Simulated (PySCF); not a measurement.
C2HClN2S (SMILES Clc1cnsn1)

```xyz
7

Cl    1.9222   -0.8740    0.2569
C     0.2378   -0.6146    0.2486
C    -0.3727    0.4712    1.0364
N    -1.6033    0.6336    0.8077
S    -2.0342   -0.4373   -0.4158
N    -0.6123   -1.2325   -0.5036
H     0.2072    1.0945    1.7227
```

Geometry: GFN2-xTB, MD frame at 250 fs, 300 K.

Computed with PySCF 2.14.0, PBE0/def2-SVPD, SCF density, gas phase.

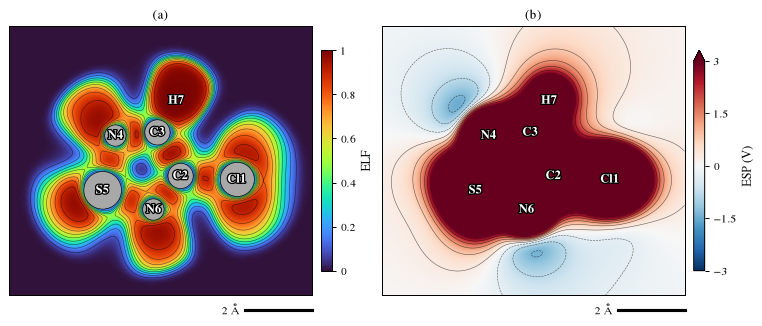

Figure 1. (a) electron localisation function; (b) molecular electrostatic potential on the molecular plane. Grey discs cover the atomic cores in the ELF map.

Q: Describe what can be read from this map.

A:
- Atoms in the plane: Cl, C, N, S and H.
- C–N (1.26 Å): the ELF peaks at about 0.90 between the atoms (a multiple bond).
- C–C (1.47 Å): the ELF peaks at about 0.95 between the atoms: a covalent bond.
- S–N (1.63 Å): the ELF peaks at about 0.90 between the atoms, as expected for a covalent bond.
- C–Cl (1.70 Å): the ELF peaks at about 0.90 between the atoms, as expected for a covalent bond.
- C–H (1.09 Å): the ELF climbs to about 1 towards the hydrogen, as it does in any bond to H (a covalent bond by its length).
- The ELF also peaks beside N6, Cl1, S5 and N4, away from the bonds: lone-pair regions.
- In this plane, outside the dense part of the molecule, the potential is most negative (−1.5 V) near N4.

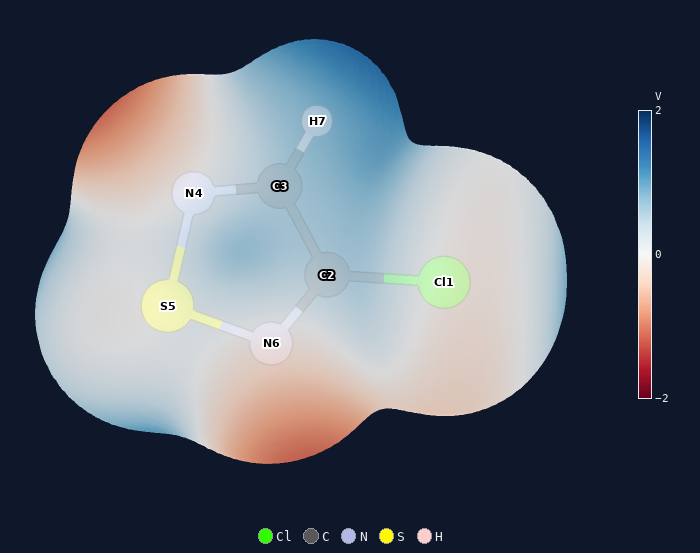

Figure 2. The molecular electrostatic potential painted on the density surface at 0.002 e/bohr³, seen across its widest extent; red is negative and blue positive.

Q: Describe the electrostatic potential map.

A: The most negative region (about −1.1 V) lies over N4 and N6, the most positive (about +1.5 V) over H7. Cl1 shows a σ-hole: about +0.9 V at the tip opposite its bond, against about −0.1 V on its flanks.

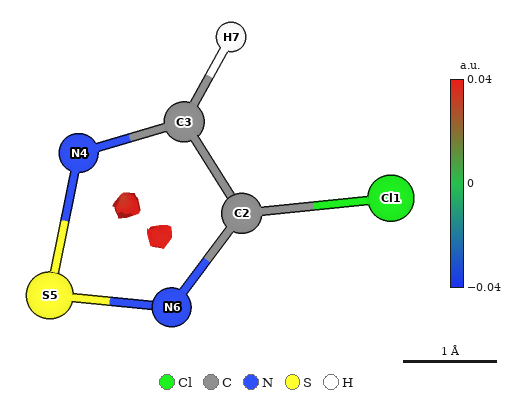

Figure 3. Non-covalent interaction (NCI) plot: the surface where the reduced density gradient is 0.5, for densities under 0.05 a.u., coloured by sign(λ₂)ρ; seen at a tilt.

Q: What holds or crowds the atoms apart from the covalent bonds?

A: Inside the ring or cage of C2, C3, N4, S5 and N6: steric crowding (red) (×2).

Cost: the TDDFT PBE0/def2-SVPD run behind this (7 atoms in its input) took 12 s (wall time) on one thread of Arm Neoverse V1, with a peak memory of 0.6 GiB. The host was shared with other jobs.
